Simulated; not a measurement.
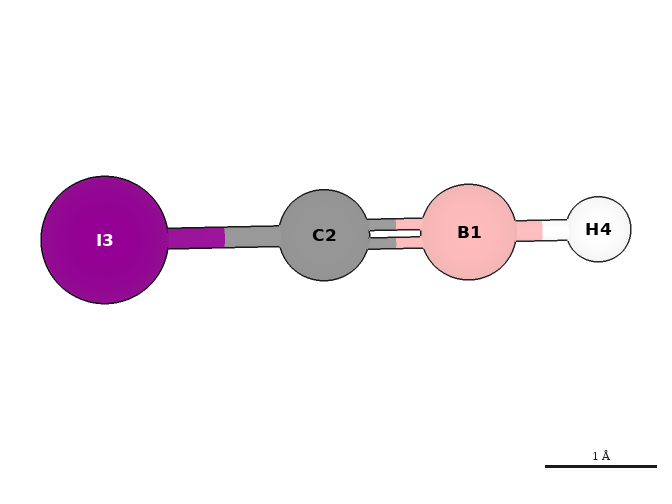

Charge −1, singlet. The geometry was computed by an optimisation with PBE0-D4/def2-TZVPD. No frequency run is at hand to confirm it as a minimum.

Give these bond angles: C2–B1–H4, B1–C2–I3.

```json
{"angle": "C2–B1–H4", "degrees": "180.0"}
{"angle": "B1–C2–I3", "degrees": "180.0"}
```

The PBE0-D4/def2-TZVPD relaxation behind this (4 atoms in its input) took 18 s of wall time on 2 threads of Arm Neoverse V1. The host was shared, so the time is rough. The program was a development build.
